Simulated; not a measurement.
# Geometry relaxation, with input and output: CClF$_{2}$NSi (charge −1) (part 1 of 2)

CClF$_{2}$NSi, charge −1, multiplicity 2, computed with r2SCAN/def2-SVP, UKS.

The geometry comes from this level: PBE0-D4/def2-TZVP. Figures and captions count atoms from 1; the log counts them from 0 in places.

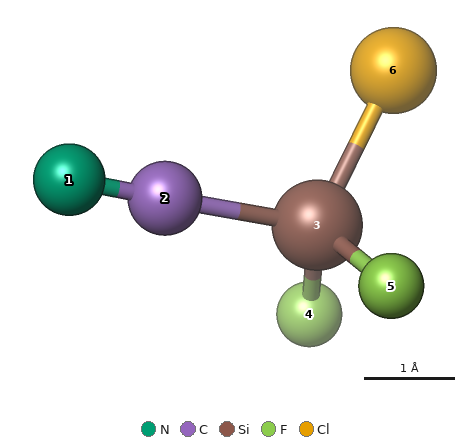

The starting structure (ball-and-stick view, seen at a tilt; atoms are numbered from 1 in the order of the input).

**The input**
```yaml
crystal:
  periodic: [false, false, false]
  atoms:
    - symbol: "N"
      position_ang: [1.925400, -1.092200, 1.077400]
    - symbol: C
      position_ang: [1.030100, -0.609300, 0.540000]
    - symbol: Si
      position_ang: [-0.394400, 0.176700, -0.290300]
    - symbol: F
      position_ang: [-1.487900, -0.920300, -0.527700]
    - symbol: F
      position_ang: [0.087600, 0.719200, -1.679000]
    - symbol: Cl
      position_ang: [-1.118900, 1.661900, 0.833400]
basis:
  gaussian:
    orbitals: def2-SVP
total_charge: -1
magnetization:
  spin_polarized: true
  initial_magnetization: 1
hamiltonian:
  xc: {name: r2SCAN}
relax: {}
```

Launch command:
```bash
dft run input.yaml --threads 1 --pin off --max-ram 3480MiB --events-out events.jsonl --progress --plain --runs-dir runs
```

**The program's output**
```
The last accepted step is kept in runs//last_step.txt (removed where the run ends without a failure and the disk answers)
Functional definition: r2SCAN
  name "r2SCAN"
  parameter k0 = 0.174
  parameter k1 = 0.065
  parameter a1 = 4.9479
  exchange = r2scan_x(k0 = k0, k1 = k1, a1 = a1)
  correlation = r2scan_c
1017 factors; their error is unknown
mean field evaluation 1: about -28339.0734 eV, gradient 3.6e1 eV
mean field evaluation 2: about -28219.6665 eV, gradient 1.3e2 eV
mean field evaluation 4: about -28345.9880 eV, gradient 9.5e0 eV
mean field evaluation 8: about -28346.3256 eV, gradient 1.2e-1 eV
mean field evaluation 16: about -28346.2564 eV, gradient 3.0e-3 eV
mean field evaluation 32: about -28346.2564 eV, gradient 1.8e-5 eV
mean field -28346.25636893 eV, -1041.7057077754 hartree, gradient 7.2e-6 eV, S^2 0.754556; 4 other end points of the search recorded, 0 dependent functions left out
the calculation of the forces begins
reference -28346.25637668 eV, -1041.7057080603 hartree; 32, 31 occupied and 60, 61 virtual orbitals, 1017 factors
relax step   1: F+E_penalty+E_count = -28346.25636893 eV  Δ(F+E_penalty+E_count) = +0.000e0 eV  max|allowed force component| = 6.286e0 eV/Å  Δτ_max = 0.0000 Å  (162 SCF iters, accepted)
these checks for a lower state are left out or cut short: starts, cluster_reference, orbital_swaps, neighbouring_geometries, increment
1017 factors; their error is unknown
mean field evaluation 64: about -28347.1703 eV, gradient 3.9e-1 eV
mean field -28347.10497176 eV, -1041.7368933542 hartree, gradient 1.6e-6 eV, S^2 0.755782; 0 other end points of the search recorded, 0 dependent functions left out
[... from here on the field's lines of each further geometry are left out, up to the last ...]
relax step   2: F+E_penalty+E_count = -28347.10497176 eV  Δ(F+E_penalty+E_count) = -8.486e-1 eV  max|allowed force component| = 2.526e0 eV/Å  Δτ_max = 0.1211 Å  (96 SCF iters, accepted)
relax step   3: F+E_penalty+E_count = -28347.27006721 eV  Δ(F+E_penalty+E_count) = -1.651e-1 eV  max|allowed force component| = 4.793e-1 eV/Å  Δτ_max = 0.0695 Å  (87 SCF iters, accepted)
relax step   4: F+E_penalty+E_count = -28347.28363263 eV  Δ(F+E_penalty+E_count) = -1.357e-2 eV  max|allowed force component| = 2.944e-1 eV/Å  Δτ_max = 0.0445 Å  (44 SCF iters, accepted)
relax step   5: F+E_penalty+E_count = -28347.28630395 eV  Δ(F+E_penalty+E_count) = -2.671e-3 eV  max|allowed force component| = 7.663e-2 eV/Å  Δτ_max = 0.0146 Å  (46 SCF iters, accepted)
relax step   6: F+E_penalty+E_count = -28347.28785510 eV  Δ(F+E_penalty+E_count) = -1.551e-3 eV  max|allowed force component| = 1.337e-1 eV/Å  Δτ_max = 0.0108 Å  (47 SCF iters, accepted)
relax step   7: F+E_penalty+E_count = -28347.29163186 eV  Δ(F+E_penalty+E_count) = -3.777e-3 eV  max|allowed force component| = 1.989e-1 eV/Å  Δτ_max = 0.0155 Å  (44 SCF iters, accepted)
relax step   8: F+E_penalty+E_count = -28347.30091209 eV  Δ(F+E_penalty+E_count) = -9.280e-3 eV  max|allowed force component| = 3.128e-1 eV/Å  Δτ_max = 0.0220 Å  (50 SCF iters, accepted)
relax step   9: F+E_penalty+E_count = -28347.32163868 eV  Δ(F+E_penalty+E_count) = -2.073e-2 eV  max|allowed force component| = 5.332e-1 eV/Å  Δτ_max = 0.0292 Å  (49 SCF iters, accepted)
relax step  10: F+E_penalty+E_count = -28347.36375820 eV  Δ(F+E_penalty+E_count) = -4.212e-2 eV  max|allowed force component| = 8.007e-1 eV/Å  Δτ_max = 0.0352 Å  (42 SCF iters, accepted)
relax step  11: F+E_penalty+E_count = -28347.43814081 eV  Δ(F+E_penalty+E_count) = -7.438e-2 eV  max|allowed force component| = 1.028e0 eV/Å  Δτ_max = 0.0436 Å  (41 SCF iters, accepted)
relax step  12: F+E_penalty+E_count = -28347.53951591 eV  Δ(F+E_penalty+E_count) = -1.014e-1 eV  max|allowed force component| = 1.045e0 eV/Å  Δτ_max = 0.0513 Å  (43 SCF iters, accepted)
relax step  13: F+E_penalty+E_count = -28347.63428811 eV  Δ(F+E_penalty+E_count) = -9.477e-2 eV  max|allowed force component| = 8.198e-1 eV/Å  Δτ_max = 0.0536 Å  (42 SCF iters, accepted)
relax step  14: F+E_penalty+E_count = -28347.63279111 eV  Δ(F+E_penalty+E_count) = +1.497e-3 eV  max|allowed force component| = 1.214e0 eV/Å  Δτ_max = 0.1787 Å  (46 SCF iters, rejected (line search))
relax step  15: F+E_penalty+E_count = -28347.70786990 eV  Δ(F+E_penalty+E_count) = -7.358e-2 eV  max|allowed force component| = 3.166e-1 eV/Å  Δτ_max = 0.0867 Å  (42 SCF iters, accepted)
relax step  16: F+E_penalty+E_count = -28347.72447010 eV  Δ(F+E_penalty+E_count) = -1.660e-2 eV  max|allowed force component| = 1.798e-1 eV/Å  Δτ_max = 0.0732 Å  (40 SCF iters, accepted)
relax step  17: F+E_penalty+E_count = -28347.74893496 eV  Δ(F+E_penalty+E_count) = -2.446e-2 eV  max|allowed force component| = 2.873e-1 eV/Å  Δτ_max = 0.1481 Å  (41 SCF iters, accepted)
relax step  18: F+E_penalty+E_count = -28347.79646748 eV  Δ(F+E_penalty+E_count) = -4.753e-2 eV  max|allowed force component| = 4.931e-1 eV/Å  Δτ_max = 0.1953 Å  (45 SCF iters, accepted)
relax step  19: F+E_penalty+E_count = -28347.87786543 eV  Δ(F+E_penalty+E_count) = -8.140e-2 eV  max|allowed force component| = 6.767e-1 eV/Å  Δτ_max = 0.1933 Å  (47 SCF iters, accepted)
relax step  20: F+E_penalty+E_count = -28347.95137597 eV  Δ(F+E_penalty+E_count) = -7.351e-2 eV  max|allowed force component| = 7.211e-1 eV/Å  Δτ_max = 0.1951 Å  (45 SCF iters, accepted)
relax step  21: F+E_penalty+E_count = -28347.94417144 eV  Δ(F+E_penalty+E_count) = +7.205e-3 eV  max|allowed force component| = 1.464e0 eV/Å  Δτ_max = 0.0801 Å  (46 SCF iters, rejected (line search))
relax step  22: F+E_penalty+E_count = -28347.99085777 eV  Δ(F+E_penalty+E_count) = -3.948e-2 eV  max|allowed force component| = 1.829e-1 eV/Å  Δτ_max = 0.0390 Å  (40 SCF iters, accepted)
relax step  23: F+E_penalty+E_count = -28347.99765159 eV  Δ(F+E_penalty+E_count) = -6.794e-3 eV  max|allowed force component| = 1.024e-1 eV/Å  Δτ_max = 0.0455 Å  (40 SCF iters, accepted)
relax step  24: F+E_penalty+E_count = -28347.99626644 eV  Δ(F+E_penalty+E_count) = +1.385e-3 eV  max|allowed force component| = 1.390e-1 eV/Å  Δτ_max = 0.0387 Å  (39 SCF iters, rejected (line search))
relax step  25: F+E_penalty+E_count = -28347.99915266 eV  Δ(F+E_penalty+E_count) = -1.501e-3 eV  max|allowed force component| = 3.290e-2 eV/Å  Δτ_max = 0.0194 Å  (40 SCF iters, accepted)
relax step  26: F+E_penalty+E_count = -28347.99946354 eV  Δ(F+E_penalty+E_count) = -3.109e-4 eV  max|allowed force component| = 1.983e-2 eV/Å  Δτ_max = 0.0141 Å  (40 SCF iters, accepted)
relax step  27: F+E_penalty+E_count = -28347.99947486 eV  Δ(F+E_penalty+E_count) = -1.132e-5 eV  max|allowed force component| = 1.261e-2 eV/Å  Δτ_max = 0.0051 Å  (39 SCF iters, accepted)
the calculation of the forces begins
reference -28347.99950854 eV, -1041.7697669745 hartree; 32, 31 occupied and 60, 61 virtual orbitals, 1017 factors
relax step  28: F+E_penalty+E_count = -28347.99950077 eV  Δ(F+E_penalty+E_count) = -2.591e-5 eV  max|allowed force component| = 5.071e-3 eV/Å  Δτ_max = 0.0018 Å  (32 SCF iters, accepted)
1017 factors; their error is unknown
mean field evaluation 320: about -28347.9995 eV, gradient 2.2e-2 eV
```

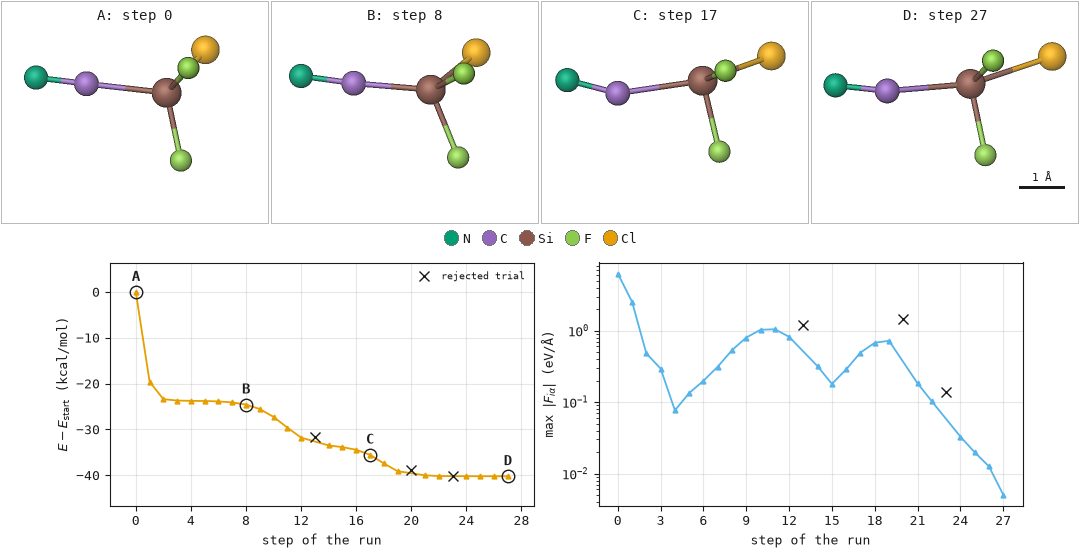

Frames of the relaxation (ball-and-stick view, seen at a tilt) above the curves, on which the letters mark them (the first geometry is step 0 here and step 1 in the log).

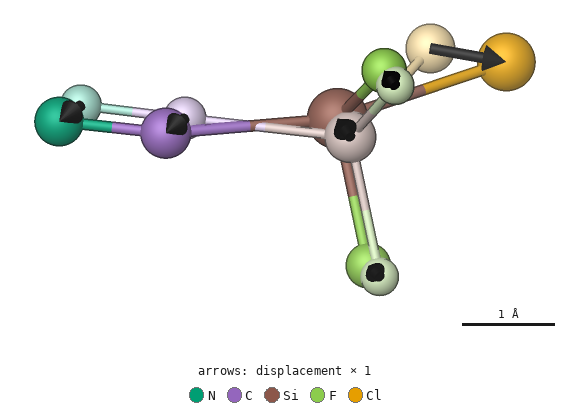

Start (faint) and end (solid) with the displacements as black arrows, at true length (ball-and-stick view, seen at a tilt). The two geometries are laid on each other by the best rigid fit. The largest move after the best rigid fit is that of Cl6, 0.85 Å. By element the largest moves are Cl 0.85 Å, N 0.41 Å, C 0.37 Å, Si 0.37 Å, F 0.27 Å. Among the contacts that change: Si3–Cl6 1.998 → 2.249 Å, C2–Si3 1.827 → 1.943 Å, Si3–F4 1.567 → 1.646 Å, N1–C2 1.150 → 1.176 Å. Among the angles that change: C2–Si3–Cl6 110.3° → 159.3°, N1–C2–Si3 179.1° → 160.8°, F4–Si3–Cl6 110.6° → 95.8°. The energy falls by 40.2 kcal/mol in 27 geometry steps. The largest force component goes from 6.3 to 0.0051 eV/Å. The line search rejected the trial steps at points 13, 20, 23 (counted from 0) and went back. (Atoms are counted from 1 in the order of the input.)

```
mean field -28347.99950077 eV, -1041.7697666892 hartree, gradient 1.5e-5 eV, S^2 0.755130; 1 other end points of the search recorded, 0 dependent functions left out
the calculation of the forces begins
reference -28347.99950854 eV, -1041.7697669745 hartree; 32, 31 occupied and 60, 61 virtual orbitals, 1017 factors
Total energy: -28347.99950854 eV, -1041.7697669745 hartree
Atom 0 at     2.146816    -1.387231     0.856700 Å, force    -0.005071     0.003672    -0.002162 eV/Å
Atom 1 at     1.211987    -0.886635     0.348215 Å, force     0.004623    -0.004092     0.001778 eV/Å
Atom 2 at    -0.288393     0.308964     0.040196 Å, force     0.000694    -0.000662    -0.002019 eV/Å
Atom 3 at    -1.421772    -0.859706    -0.205208 Å, force     0.000808     0.001300     0.000446 eV/Å
Atom 4 at     0.146920     0.781548    -1.475692 Å, force    -0.001719     0.000411     0.003101 eV/Å
Atom 5 at    -1.753657     1.979060     0.389588 Å, force     0.000665    -0.000629    -0.001143 eV/Å
Dipole moment:    -0.404024     0.278318    -0.139537 e Å
```

**Trajectory as extended XYZ (Å, eV, eV/Å), 28 frames, from step=1 to step=28**
```
6
Properties=species:S:1:pos:R:3:forces:R:3 step=1 energy=-28346.25637
N     1.9254   -1.0922    1.0774    5.3484  -2.9277   3.1486
C     1.0301   -0.6093    0.5400   -6.2864   3.6879  -3.3487
Si   -0.3944    0.1767   -0.2903    5.0179  -1.7619   4.3632
F    -1.4879   -0.9203   -0.5277   -2.5955  -1.3344  -1.6864
F     0.0876    0.7192   -1.6790   -0.4908   0.8548  -3.2288
Cl   -1.1189    1.6619    0.8334   -0.9935   1.4813   0.7520
6
Properties=species:S:1:pos:R:3:forces:R:3 step=2 energy=-28347.10497
N     2.0201   -1.1462    1.1301    0.3043  -0.1842   0.1444
C     1.0796   -0.6410    0.5626   -1.2860   0.8604  -0.5166
Si   -0.3198    0.1252   -0.2617    2.2960  -0.4001   2.5260
F    -1.5506   -0.8648   -0.5687   -1.0018  -0.4735  -0.8655
F     0.0059    0.7546   -1.7063   -0.3359   0.1940  -1.3545
Cl   -1.1935    1.7083    0.7979    0.0235   0.0034   0.0663
6
Properties=species:S:1:pos:R:3:forces:R:3 step=3 energy=-28347.27007
N     2.0150   -1.1192    1.1610   -0.3276   0.1772  -0.2184
C     1.0697   -0.6195    0.5786    0.4793  -0.2617   0.3223
Si   -0.2784    0.0988   -0.2489   -0.0427   0.3430   0.3691
F    -1.5741   -0.8411   -0.6278   -0.0807  -0.0701  -0.2558
F    -0.0461    0.7364   -1.7471   -0.1000  -0.1160  -0.2368
Cl   -1.1441    1.6806    0.8381    0.0717  -0.0724   0.0196
6
Properties=species:S:1:pos:R:3:forces:R:3 step=4 energy=-28347.28363
N     2.0125   -1.1158    1.1607   -0.2298   0.1411  -0.1597
C     1.0682   -0.6108    0.5886    0.2944  -0.1767   0.2594
Si   -0.2833    0.1165   -0.2364   -0.0726   0.0527  -0.1437
F    -1.5640   -0.8407   -0.6649   -0.0008   0.0623   0.0620
F    -0.0588    0.6999   -1.7690   -0.0200   0.0286   0.0602
Cl   -1.1326    1.6868    0.8749    0.0287  -0.1079  -0.0783
6
Properties=species:S:1:pos:R:3:forces:R:3 step=5 energy=-28347.28630
N     2.0147   -1.1142    1.1658   -0.0256   0.0476  -0.0406
C     1.0729   -0.6134    0.5924   -0.0177  -0.0725   0.0429
Si   -0.2786    0.1140   -0.2418    0.0133   0.0540  -0.0766
F    -1.5723   -0.8304   -0.6587    0.0393   0.0206   0.0304
F    -0.0615    0.7056   -1.7720   -0.0005  -0.0316   0.0337
Cl   -1.1334    1.6743    0.8681   -0.0088  -0.0182   0.0103
6
Properties=species:S:1:pos:R:3:forces:R:3 step=6 energy=-28347.28785
N     2.0134   -1.1135    1.1651    0.0717   0.0250   0.0012
C     1.0719   -0.6141    0.5927   -0.1337  -0.0848   0.0063
Si   -0.2747    0.1189   -0.2458    0.0889   0.0823  -0.0580
F    -1.5725   -0.8224   -0.6514    0.0191   0.0006   0.0227
F    -0.0574    0.7007   -1.7783   -0.0054  -0.0338  -0.0126
Cl   -1.1390    1.6664    0.8715   -0.0405   0.0107   0.0404
```

Time and hardware: the run behind this (6 atoms in its input) needed 8.2 min (wall time) on one thread of Arm Neoverse V2. The host was shared with other jobs. The program was a development build.
